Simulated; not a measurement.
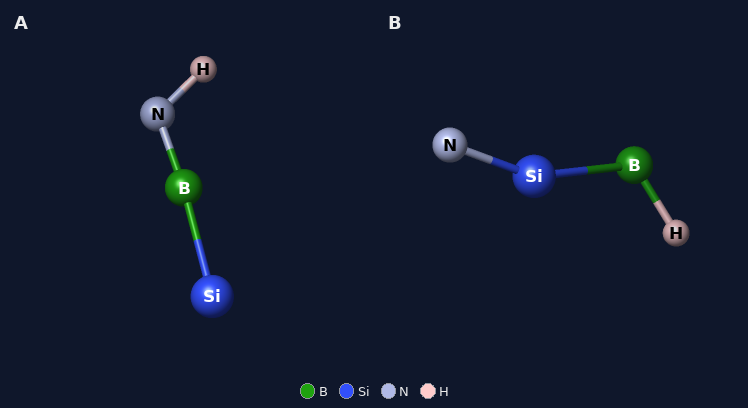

2 stationary structures of one formula. State: charge −1, singlet. Geometries: PBE-D4/def2-SVPD. Electronic energies: PBE-D4/def2-SVPD, without zero-point energy. No frequency run is at hand to confirm each as a minimum.

### Which structure is the most stable?

A is lowest; B lies 53.1 kcal/mol above it.

Of two timed runs behind this (inputs of 4 atoms), the shorter needed 6.5 s of wall time and the longer 8 s, on 2 threads of Arm Neoverse V2. The hosts were shared with other jobs. The program was a development build.
